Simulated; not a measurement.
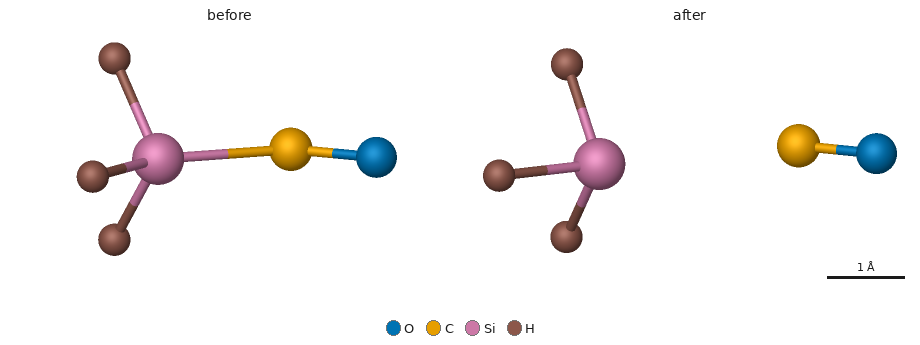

The structure of CH3OSi (charge −1) before (left) and after (right) a relaxation, at one scale.

The picture is a ball-and-stick view, seen at a tilt.

The run was meant to prepare an end point of a later path (torsion) calculation, from a guessed geometry; whether the relaxed structure still is that end point isn't judged here.

These are results of RKS B3LYP-D4/6-31G*, not measurements. Settings: no spin polarisation; force threshold 0.015 eV/Å; at most 40 steps.

Q: Describe what moved and what it gained.

A: The energy falls by 85.5 kJ/mol in 9 accepted moves (11 points after the start). Largest force component: 2.5 eV/Å at the start, 0.0039 eV/Å at the end. The line search rejected the trial steps at points 6, 9 of the run, counted from 0. The atom that moves furthest after the best rigid fit is an H atom (0.70 Å). By element the largest moves are H 0.70 Å, C 0.67 Å, O 0.58 Å, Si 0.43 Å. Some distances before and after: C–Si 1.861 → 2.907 Å, C–O 1.241 → 1.155 Å, H–Si 1.496 → 1.538 Å, H–Si 1.517 → 1.550 Å. Bonds break: C–Si (1.86 → 2.91 Å). Bond angles that change, for instance: H–Si–H 106.5° → 95.7°, H–Si–H 99.8° → 95.8°. The run took roughly 20 core-seconds on a shared host.

Limits of the set-up: the basis has no diffuse functions, which an anion needs.
